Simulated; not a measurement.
# What BeGa2 (built on the sites of a database entry of SrGa2) distorts into, part 2 of 3

Which phase does BeGa2 (built on the sites of a database entry of SrGa2) fall into along its unstable mode, and how much energy does it gain?

DFT LDA, scalar-relativistic, plane waves, norm-conserving pseudopotentials.

So far, highest frequency on the path or at a solved wavevector (cm⁻¹): step 2 (the dispersion) 235. Also lowest frequency on the path (cm⁻¹): step 2 -183.

The structure was built from a prototype and need not be the compound's stable phase.

## 6. Relaxation from the frozen mode

Starting from the lowest point found, all atoms and the cell are let go, so that strain and other modes of the same symmetry can join in.

input.yaml

```yaml
crystal:
  lattice:
    - [0.0, 0.0, 2.5559013397]
    - [4.4085804018, -3.75e-06, 0.0]
    - [6.4951e-06, 7.6358852451, 0.0]
  atoms:
    - { symbol: Be, position: [-0.2347508453, 0.0, 0.0] }
    - { symbol: Be, position: [0.2347508453, 0.5, 0.5] }
    - { symbol: Ga, position: [0.5001586024, 0.0, 0.3333333333] }
    - { symbol: Ga, position: [0.4998413976, 0.5, 0.8333333333] }
    - { symbol: Ga, position: [0.4998413976, 0.5, 0.1666666667] }
    - { symbol: Ga, position: [0.5001586024, 0.0, 0.6666666667] }
kpoints:
  mp_grid: { grid: [14, 8, 6] }
hamiltonian:
  xc: lda
  pseudopotentials: { kind: nc }
scf:
  occupations: { method: methfessel_paxton, width: 0.2 }
output:
  forces: true
  stress: true
  eigenvalues: true
relax:
  adjacent_minimum: "off"
  f_tol: 0.002
  max_steps: 120
  cell: { stress_tol: 0.03 }
```

Started as:

```console
> dft run input.yaml --threads 8 --pin off --max-ram 14336MiB --backend cpu --events-out ev --progress --plain --runs-dir out
```

Numbers of over 12 decimals in the logs are rounded to 6 here.

The log of the run:

```text
[...]
Crystal: 6 atoms, lattice volume = 86.040 Å³
Basis set: ecut = 1197.300995 eV, 8045 PW (Γ)
Bands: 36, of which v1, the nominal top of the filled ones, is band 30 counted from 1 (29 counted from 0)
Symmetry: 8 space group operations
[...]
k-points: 160 of 672
[...]
SCF iter   1: F=—  HF=-9062.625108 eV  |F-HF|=—  |Δ(HF+E_count)|=         —  Δρ=3.46e-2  dr2=1.05e0  ethr=3.10e-3  ⟨swp⟩=7.5  Hψ=24565  notcnv=0
[...]
SCF iter   8: F=-9062.220921 eV  HF=-9062.220921 eV  |F-HF|=1.57e-9  |Δ(HF+E_count)|=   8.74e-8  S|Δr|=    0.00e0  Δρ=1.92e-6  dr2=2.13e-9  ethr=1.67e-10  ⟨swp⟩=7.6  Hψ=25141  notcnv=0
SCF 1 converged in 8 iterations: F = -9062.220921 eV  dr2 = 2.13e-9
relax step   1: F+E_penalty+E_count = -9062.22092122 eV  Δ(F+E_penalty+E_count) = +0.000e0 eV  max|allowed force component| = 6.918e-2 eV/Å  Δτ_max = 0.0000 Å  P = +1.062 GPa  Ω = 86.040 Å³  (8 SCF iters, dr2 threshold 1.00e-7 eV, accepted)
Crystal: 6 atoms, lattice volume = 87.221 Å³
Basis set: ecut = 1197.300995 eV, 8197 PW (Γ)
[...]
SCF iter   5: F=-9062.246047 eV  HF=-9062.246047 eV  |F-HF|=9.39e-9  |Δ(HF+E_count)|=   7.86e-8  S|Δr|=    0.00e0  Δρ=7.82e-6  dr2=4.08e-8  ethr=1.00e-9  ⟨swp⟩=5.5  Hψ=24541  notcnv=0
SCF 2 converged in 5 iterations: F = -9062.246047 eV  dr2 = 4.08e-8
relax step   2: F+E_penalty+E_count = -9062.24604694 eV  Δ(F+E_penalty+E_count) = -2.513e-2 eV  max|allowed force component| = 5.980e-2 eV/Å  Δτ_max = 0.0542 Å  P = +0.007 GPa  Ω = 87.221 Å³  energy of the carried Pulay correction = -1.199e-4 eV  (5 SCF iters, dr2 threshold 6.00e-7 eV, accepted)
Crystal: 6 atoms, lattice volume = 89.025 Å³
Basis set: ecut = 1197.300995 eV, 8397 PW (Γ)
[...]
SCF iter   5: F=-9062.319528 eV  HF=-9062.319529 eV  |F-HF|=5.25e-8  |Δ(HF+E_count)|=   5.74e-7  S|Δr|=    0.00e0  Δρ=2.92e-5  dr2=5.30e-7  ethr=1.00e-9  ⟨swp⟩=6.6  Hψ=26495  notcnv=0
SCF 3 converged in 5 iterations: F = -9062.319528 eV  dr2 = 5.30e-7
relax step   3: F+E_penalty+E_count = -9062.31952845 eV  Δ(F+E_penalty+E_count) = -7.348e-2 eV  max|allowed force component| = 1.089e-1 eV/Å  Δτ_max = 0.1980 Å  P = -0.808 GPa  Ω = 89.025 Å³  energy of the carried Pulay correction = -3.000e-4 eV  (5 SCF iters, dr2 threshold 6.00e-7 eV, accepted)
[... from here on, the SCF cycles and remarks between the steps are left out ...]
relax step   4: F+E_penalty+E_count = -9062.34391726 eV  Δ(F+E_penalty+E_count) = -2.439e-2 eV  max|allowed force component| = 9.675e-2 eV/Å  Δτ_max = 0.1999 Å  P = -0.684 GPa  Ω = 89.871 Å³  energy of the carried Pulay correction = -3.832e-4 eV  (6 SCF iters, dr2 threshold 6.00e-7 eV, accepted)
relax step   5: F+E_penalty+E_count = -9062.40333930 eV  Δ(F+E_penalty+E_count) = -5.942e-2 eV  max|allowed force component| = 1.104e-1 eV/Å  Δτ_max = 0.1170 Å  P = -0.844 GPa  Ω = 89.051 Å³  energy of the carried Pulay correction = -3.025e-4 eV  (5 SCF iters, dr2 threshold 6.00e-7 eV, accepted)
relax step   6: F+E_penalty+E_count = -9062.52380251 eV  Δ(F+E_penalty+E_count) = -1.205e-1 eV  max|allowed force component| = 1.241e-1 eV/Å  Δτ_max = 0.1689 Å  P = -1.178 GPa  Ω = 87.476 Å³  energy of the carried Pulay correction = -1.456e-4 eV  (6 SCF iters, dr2 threshold 6.00e-7 eV, accepted)
relax step   7: F+E_penalty+E_count = -9062.63608764 eV  Δ(F+E_penalty+E_count) = -1.123e-1 eV  max|allowed force component| = 9.964e-2 eV/Å  Δτ_max = 0.1546 Å  P = -0.345 GPa  Ω = 84.951 Å³  energy of the carried Pulay correction = +1.121e-4 eV  (5 SCF iters, dr2 threshold 6.00e-7 eV, accepted)
relax step   8: F+E_penalty+E_count = -9062.73864058 eV  Δ(F+E_penalty+E_count) = -1.026e-1 eV  max|allowed force component| = 2.092e-1 eV/Å  Δτ_max = 0.1954 Å  P = +0.508 GPa  Ω = 82.675 Å³  energy of the carried Pulay correction = +3.509e-4 eV  (6 SCF iters, dr2 threshold 6.00e-7 eV, accepted)
relax step   9: F+E_penalty+E_count = -9062.77450261 eV  Δ(F+E_penalty+E_count) = -3.586e-2 eV  max|allowed force component| = 2.205e-1 eV/Å  Δτ_max = 0.1951 Å  P = +1.072 GPa  Ω = 81.704 Å³  energy of the carried Pulay correction = +4.549e-4 eV  (5 SCF iters, dr2 threshold 6.00e-7 eV, accepted)
relax step  10: F+E_penalty+E_count = -9062.79331637 eV  Δ(F+E_penalty+E_count) = -1.881e-2 eV  max|allowed force component| = 2.845e-2 eV/Å  Δτ_max = 0.1810 Å  P = -1.251 GPa  Ω = 81.865 Å³  energy of the carried Pulay correction = +4.376e-4 eV  (6 SCF iters, dr2 threshold 6.00e-7 eV, accepted)
relax step  11: F+E_penalty+E_count = -9062.78217989 eV  Δ(F+E_penalty+E_count) = +1.114e-2 eV  max|allowed force component| = 2.029e-1 eV/Å  Δτ_max = 0.0962 Å  P = -0.245 GPa  Ω = 82.807 Å³  energy of the carried Pulay correction = +3.369e-4 eV  (5 SCF iters, dr2 threshold 6.00e-7 eV, rejected (line search))
relax step  12: F+E_penalty+E_count = -9062.83360237 eV  Δ(F+E_penalty+E_count) = -4.029e-2 eV  max|allowed force component| = 9.502e-3 eV/Å  Δτ_max = 0.0083 Å  P = -0.225 GPa  Ω = 81.555 Å³  energy of the carried Pulay correction = +4.709e-4 eV  (9 SCF iters, accepted)
relax step  13: F+E_penalty+E_count = -9062.86338900 eV  Δ(F+E_penalty+E_count) = -2.979e-2 eV  max|allowed force component| = 9.255e-2 eV/Å  Δτ_max = 0.0101 Å  P = -0.063 GPa  Ω = 81.605 Å³  energy of the carried Pulay correction = +4.655e-4 eV  (5 SCF iters, dr2 threshold 6.00e-7 eV, accepted)
relax step  14: F+E_penalty+E_count = -9062.86490082 eV  Δ(F+E_penalty+E_count) = -1.512e-3 eV  max|allowed force component| = 3.992e-2 eV/Å  Δτ_max = 0.0231 Å  P = +1.259 GPa  Ω = 80.720 Å³  energy of the carried Pulay correction = +5.614e-4 eV  (5 SCF iters, dr2 threshold 6.00e-7 eV, accepted)
relax step  15: F+E_penalty+E_count = -9062.86919559 eV  Δ(F+E_penalty+E_count) = -4.295e-3 eV  max|allowed force component| = 2.594e-2 eV/Å  Δτ_max = 0.0272 Å  P = -0.103 GPa  Ω = 81.884 Å³  energy of the carried Pulay correction = +4.356e-4 eV  (5 SCF iters, dr2 threshold 6.00e-7 eV, accepted)
relax step  16: F+E_penalty+E_count = -9062.86982554 eV  Δ(F+E_penalty+E_count) = -6.300e-4 eV  max|allowed force component| = 2.414e-3 eV/Å  Δτ_max = 0.0034 Å  P = +0.050 GPa  Ω = 81.735 Å³  energy of the carried Pulay correction = +4.515e-4 eV  (3 SCF iters, dr2 threshold 6.00e-7 eV, accepted)
relax step  17: F+E_penalty+E_count = -9062.86988084 eV  Δ(F+E_penalty+E_count) = -5.530e-5 eV  max|allowed force component| = 1.233e-4 eV/Å  Δτ_max = 0.0014 Å  P = +0.008 GPa  Ω = 81.764 Å³  energy of the carried Pulay correction = +4.485e-4 eV  (4 SCF iters, dr2 threshold 4.81e-8 eV, accepted)
relax step  18: F+E_penalty+E_count = -9062.86989092 eV  Δ(F+E_penalty+E_count) = -1.009e-5 eV  max|allowed force component| = 8.675e-4 eV/Å  Δτ_max = 0.0005 Å  P = +0.002 GPa  Ω = 81.761 Å³  energy of the carried Pulay correction = +4.487e-4 eV  (4 SCF iters, dr2 threshold 2.46e-9 eV, accepted)
relax step  19: F+E_penalty+E_count = -9062.86989938 eV  Δ(F+E_penalty+E_count) = -8.456e-6 eV  max|allowed force component| = 8.398e-4 eV/Å  Δτ_max = 0.0007 Å  P = -0.006 GPa  Ω = 81.755 Å³  energy of the carried Pulay correction = +4.493e-4 eV  (6 SCF iters, accepted)
relax step  20: F+E_penalty+E_count = -9062.88231865 eV  Δ(F+E_penalty+E_count) = -1.242e-2 eV  max|allowed force component| = 9.050e-4 eV/Å  Δτ_max = 0.0000 Å  P = +0.404 GPa  Ω = 81.755 Å³  stress off target by 1.07e0 GPa  SCF on the basis re-selected at this cell (its energy is not comparable with the rows above)  (5 SCF iters)
relax step  21: F+E_penalty+E_count = -9062.88607492 eV  Δ(F+E_penalty+E_count) = -3.756e-3 eV  max|allowed force component| = 4.243e-3 eV/Å  Δτ_max = 0.0077 Å  P = +0.395 GPa  Ω = 81.742 Å³  energy of the carried Pulay correction = -2.054e-7 eV  (4 SCF iters, dr2 threshold 6.00e-7 eV, accepted)
relax step  22: F+E_penalty+E_count = -9062.88660711 eV  Δ(F+E_penalty+E_count) = -5.322e-4 eV  max|allowed force component| = 1.420e-2 eV/Å  Δτ_max = 0.0028 Å  P = -0.001 GPa  Ω = 82.109 Å³  energy of the carried Pulay correction = -4.043e-5 eV  (4 SCF iters, dr2 threshold 6.00e-7 eV, accepted)
relax step  23: F+E_penalty+E_count = -9062.88671514 eV  Δ(F+E_penalty+E_count) = -1.080e-4 eV  max|allowed force component| = 7.130e-3 eV/Å  Δτ_max = 0.0036 Å  P = -0.034 GPa  Ω = 82.157 Å³  energy of the carried Pulay correction = -4.525e-5 eV  (5 SCF iters, dr2 threshold 1.79e-8 eV, accepted)
relax step  24: F+E_penalty+E_count = -9062.88673714 eV  Δ(F+E_penalty+E_count) = -2.201e-5 eV  max|allowed force component| = 1.309e-4 eV/Å  Δτ_max = 0.0010 Å  P = -0.001 GPa  Ω = 82.124 Å³  energy of the carried Pulay correction = -4.166e-5 eV  (4 SCF iters, dr2 threshold 5.33e-9 eV, accepted)
[...]
SCF iter   5: F=-9062.886799 eV  HF=-9062.886799 eV  |F-HF|=5.46e-12  |Δ(HF+E_count)|=  3.64e-12  S|Δr|=    0.00e0  Δρ=7.00e-8  dr2=1.46e-12  ethr=1.00e-12  ⟨swp⟩=5.1  Hψ=22864  notcnv=0
SCF 25 converged in 5 iterations: F = -9062.886799 eV  dr2 = 1.46e-12
relax step  25: F+E_penalty+E_count = -9062.88679863 eV  Δ(F+E_penalty+E_count) = -6.148e-5 eV  max|allowed force component| = 1.475e-4 eV/Å  Δτ_max = 0.0000 Å  P = +0.001 GPa  Ω = 82.124 Å³  stress off target by 5.00e-3 GPa  SCF on the basis re-selected at this cell (its energy is not comparable with the rows above)  (5 SCF iters)
[...]
SCF converged after 5 iterations
[...]
Free energy (F): -9062.886799 eV
[...]
Internal energy: -9062.887682 eV  (E = F + TS)
E sigma→0 (E₀):  -9062.887020 eV
Entropy (-TS):   0.000884 eV (0.147 meV/atom)
Fermi energy:    12.033622 eV
[...]
--- Forces (eV/Å), atoms counted from 1 ---
  atom   1  Be    -0.00000000     0.00000000    -0.00006790
  atom   2  Be    -0.00000000     0.00000000     0.00006790
  atom   3  Ga     0.00000000     0.00014752     0.00007882
  atom   4  Ga     0.00000000     0.00014752    -0.00007882
  atom   5  Ga    -0.00000000    -0.00014752    -0.00007882
  atom   6  Ga    -0.00000000    -0.00014752     0.00007882
  max |Σ_I F_I| component: 5.42e-20 eV/Å
--- Stress (GPa, compression-positive) ---
       -0.000196      -0.000000       0.000000
       -0.000000      -0.003207       0.000000
        0.000000       0.000000       0.005001
  P = ⅓ Tr σ = 0.0005 GPa (0.005 kbar)
--- Band table (eV; the first three rows and the last of 160) ---
  k-point 0: bands = [... 26 lower, 9.8308, 9.9075, 12.4404, 12.4778, 12.6098, 13.7251, 15.3019, 15.4559, ... 2 higher]
  k-point 1: bands = [... 26 lower, 9.7141, 11.5577, 11.6185, 12.6513, 13.4316, 13.6016, 15.3781, 15.7039, ... 2 higher]
  k-point 2: bands = [... 26 lower, 9.9585, 10.9170, 12.7732, 13.0308, 13.6665, 14.5291, 15.6054, 16.3068, ... 2 higher]
  k-point 159: bands = [... 26 lower, 7.7591, 7.7591, 8.4333, 8.4333, 11.3981, 11.3981, 12.5160, 12.5160, ... 2 higher]
--- Relaxed structure (23 steps of the walk, 22 accepted, 2 SCFs on fresh bases) ---
  F+E_penalty+E_count = -9062.88679863 eV   max|allowed force component| = 1.475e-4 eV/Å   (the final SCF, on the basis selected at the relaxed cell)
  cell:  # Å, volume = 82.1237 Å³
    - [0, 0, 2.910991]
    - [3.668082, -3.1201002535115587e-6, 0]
    - [6.542111089949758e-6, 7.691100, 0]
  atoms:
    - { symbol: Be, position: [-0.249984, 0, 0] }
    - { symbol: Be, position: [0.249984, 0.500000, 0.500000] }
    - { symbol: Ga, position: [0.749988, -3.2187251995662344e-19, 0.336981] }
    - { symbol: Ga, position: [0.250012, 0.500000, 0.836981] }
    - { symbol: Ga, position: [0.250012, 0.500000, 0.163019] }
    - { symbol: Ga, position: [0.749988, 3.220842781934584e-19, 0.663019] }
```

It took 4.1 min on 8 threads of Arm Neoverse V2, shared host; peak memory 1.8 GiB.

Step by step (22 of 25):

```csv
step,energy less that of the first step (eV),largest force component (eV/Å),pressure (GPa),volume (Å³)
1,0.0000,0.0692,1.06,86.04
2,-0.0251,0.0598,0.01,87.22
3,-0.0986,0.1089,-0.81,89.02
4,-0.1230,0.0967,-0.68,89.87
6,-0.3029,0.1241,-1.18,87.48
7,-0.4152,0.0996,-0.34,84.95
8,-0.5177,0.2092,0.51,82.68
9,-0.5536,0.2205,1.07,81.70
10,-0.5724,0.0284,-1.25,81.86
11,-0.5613,0.2029,-0.24,82.81
12,-0.6127,0.0095,-0.23,81.56
14,-0.6440,0.0399,1.26,80.72
15,-0.6483,0.0259,-0.10,81.88
16,-0.6489,0.0024,0.05,81.73
17,-0.6490,0.0001,0.01,81.76
18,-0.6490,0.0009,0.00,81.76
19,-0.6490,0.0008,-0.01,81.76
20*,-0.6614,0.0009,0.40,81.76
22,-0.6657,0.0142,0.00,82.11
23,-0.6658,0.0071,-0.03,82.16
24,-0.6658,0.0001,0.00,82.12
25*,-0.6659,0.0001,0.00,82.12
```

Relaxation steps marked * repeat the geometry before them on a plane-wave basis chosen anew for their cell, so energy and pressure can jump there. Other such steps can lie between the rows shown. Relaxation step 11 was tried and not accepted.

The run keeps the 8 symmetry operations that it works with, so distortions that break them were not tested.

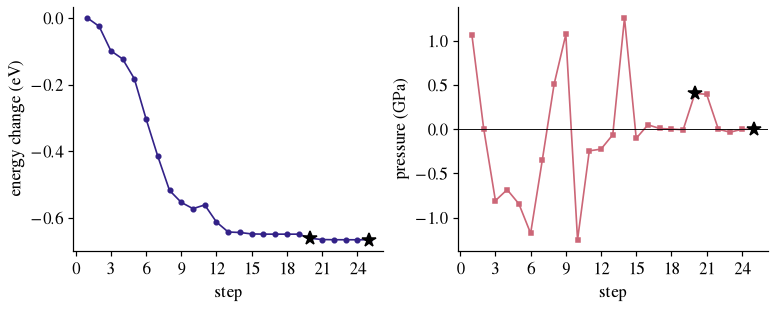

Energy and pressure along the relaxation. Stars mark steps on a basis chosen anew.

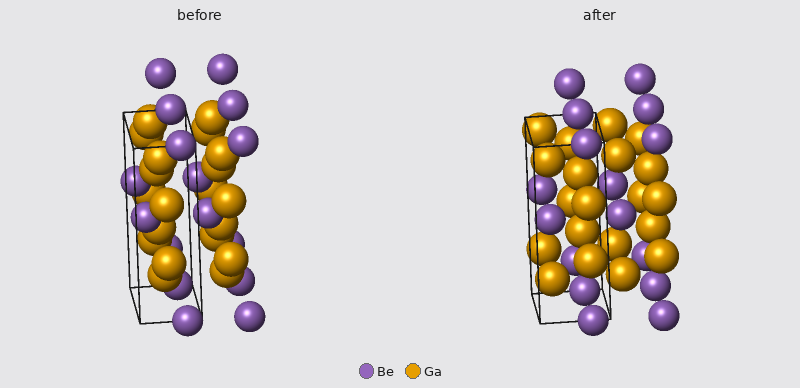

The structure before and after the relaxation, drawn at the same scale.

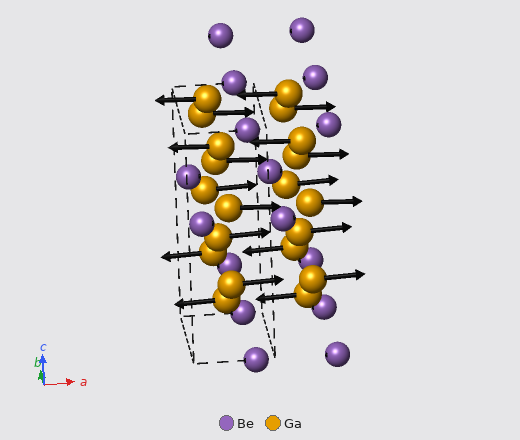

Displacements in the relaxation, exaggerated, measured against the changing cell; the longest in the cell stands for 0.73 Å. 2×2×1 cells are drawn. Some periodic images of atoms are drawn too.

```csv
cell as run,before,after,change
a (Å),2.556,2.911,+13.9 %
b (Å),4.409,3.668,-16.8 %
c (Å),7.636,7.691,+0.7 %
volume (Å³/atom),14.34,13.69,-4.6 %
```

The atoms that moved most (Å, as changes of fractional coordinates times the final cell):

```csv
atom,dx,dy,dz,length
Ga3,0.000,0.028,0.727,0.728
Ga5,0.000,-0.028,-0.727,0.728
Ga4,0.000,0.028,-0.727,0.728
Ga6,0.000,-0.028,0.727,0.728
Be2,0.000,0.000,0.044,0.044
Be1,0.000,0.000,-0.044,0.044
```

Final coordinates:

```cif
data_structure
_symmetry_space_group_name_H-M 'P 1'
_symmetry_Int_Tables_number 1
_cell_length_a 2.9110
_cell_length_b 3.6681
_cell_length_c 7.6911
_cell_angle_alpha 90.000
_cell_angle_beta 90.000
_cell_angle_gamma 90.000
_cell_volume 82.12
loop_
_atom_site_label
_atom_site_type_symbol
_atom_site_fract_x
_atom_site_fract_y
_atom_site_fract_z
_atom_site_occupancy
Be1 Be 0.75002 0.00000 0.00000 1
Be2 Be 0.24998 0.50000 0.50000 1
Ga3 Ga 0.74999 0.00000 0.33698 1
Ga4 Ga 0.25001 0.50000 0.83698 1
Ga5 Ga 0.25001 0.50000 0.16302 1
Ga6 Ga 0.74999 0.00000 0.66302 1
```

This step gave:

```yaml
pressure: 5.33e-4 GPa
volume_per_atom: 13.69 Å³
```

The distorted start has space group Pmmn; the relaxation ends in Immm.

[end of part 2 of 3]

[Logs are printed without paths, hosts, clocks, repeated set-up lines and the standing remarks that a program may print on its own settings, such as how far it seeks lower states.]

[Hosts, paths, dates, database ids (printed as entryN), source tags and the programs' standing remarks are cut or masked in the printed files.]
